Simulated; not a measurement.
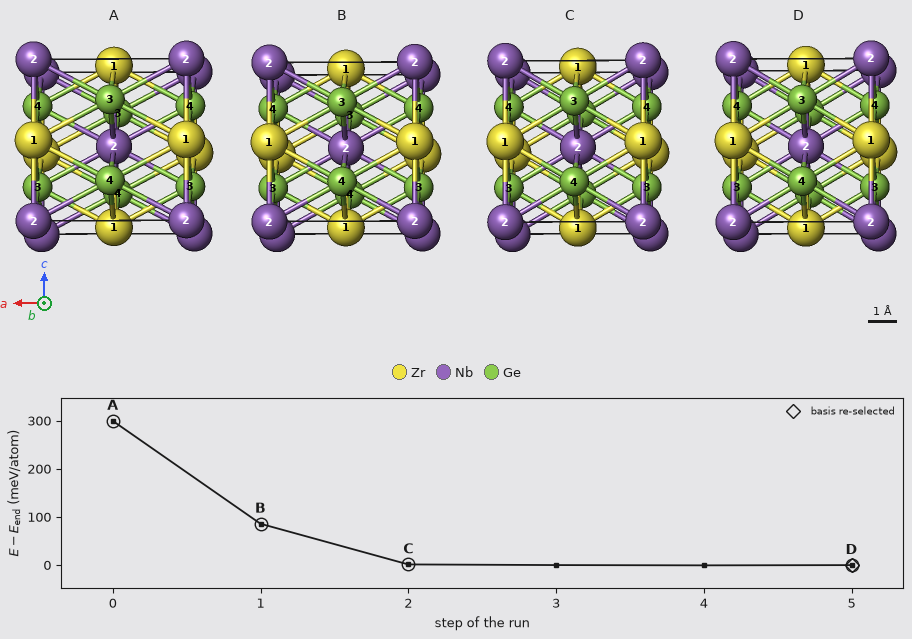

Frames of a relaxation of a crystal of ZrNbGe₂ (a generated structure, set up in I4/mmm) (coarse preliminary run), marked on the history of the run. A ball-and-stick model of the conventional cell (2 times the calculation's cell), seen from a free direction. Lengths and directions refer to the drawn axes.

Level of theory: DFT PBE, scalar-relativistic, plane waves, PAW. Settings: plane-wave cutoff 420 eV; k-point mesh 4 × 4 × 4; occupations gaussian; smearing width 0.1 eV; no spin polarisation; cell and atoms relaxed; force threshold 0.04 eV/Å; at most 70 steps.

Q: What happens along the run?

A: After 4 accepted moves (5 points after the start) the energy has fallen by 300 meV per atom. All forces vanish by symmetry, so only the cell relaxes. The pressure goes from −15.26 to −0.07 GPa. At 1 point the geometry stayed and the basis and grid were re-selected for the new cell (energy shift of 0.5 meV per atom at most each time). No atom moves by more than 0.005 Å relative to the cell. Cell: a = b 5.475 → 4.933 Å (−9.9 %), c 5.802 → 5.857 Å (+0.9 %). Volume −18.1 %. Some distances before and after: Nb2–Ge3 3.098 → 2.868 Å, Zr1–Ge3 3.098 → 2.868 Å, Zr1–Nb2 2.901 → 2.928 Å. The space group stays I4/mmm (No. 139). Cost: 34 s on 1 thread of Intel(R) Xeon(R) Processor @ 2.50GHz (Skylake/Cascade Lake) (shared host), peak memory 0.43 GiB. Energy changes below include the shifts from bases selected anew. From step 0 to 1: volume −11.0 %, energy −214 meV per atom. From step 1 to 2: volume −8.8 %, energy −84.6 meV per atom. From step 2 to 5: volume +0.9 %, energy −1.4 meV per atom.

| step | E − E(0), meV/atom | pressure, GPa | volume, Å³/atom | note |
| --- | --- | --- | --- | --- |
| 0 | 0.00 | -15.26 | 21.740 |  |
| 1 | -213.85 | -8.09 | 19.348 |  |
| 2 | -298.40 | 1.30 | 17.652 |  |
| 3 | -299.74 | -0.47 | 17.861 |  |
| 4 | -300.31 | -0.06 | 17.815 |  |
| 5 | -299.80 | -0.07 | 17.815 | same geometry, new basis |
